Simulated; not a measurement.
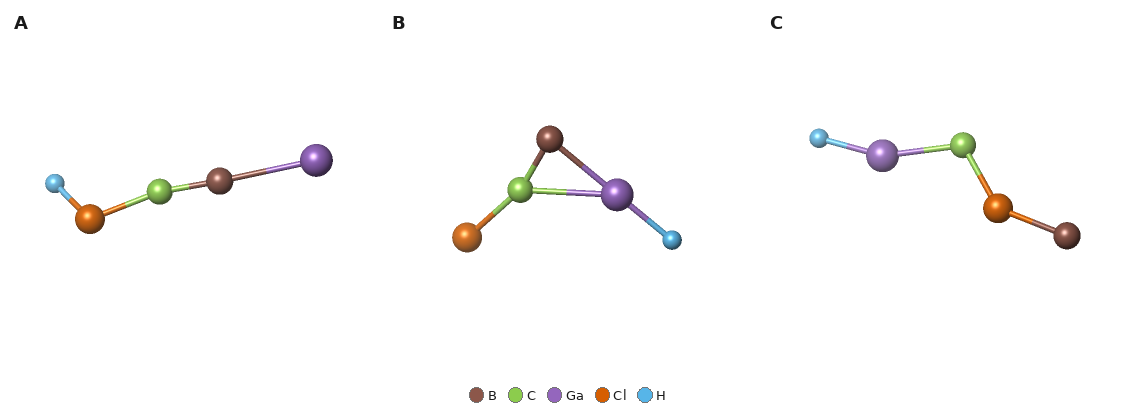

3 stationary structures of one formula. Geometries: PBE0-D4/def2-TZVP. Electronic energies: RHF-CCSD(T) (frozen core)/def2-TZVPP, without zero-point energy. No frequency run is at hand to confirm each as a minimum.

Question: Which structure is the most stable?

Answer: B is lowest (Cs); A lies 70.6 kcal/mol above it, C lies 123.6 kcal/mol above it.

Run times: 3 timed runs behind this (CCSD(T)/def2-TZVPP; inputs of 5 atoms) needed 38 to 51 s of wall time each, on 2 threads of Arm Neoverse V1. The hosts were shared with other jobs. The program was a development build.
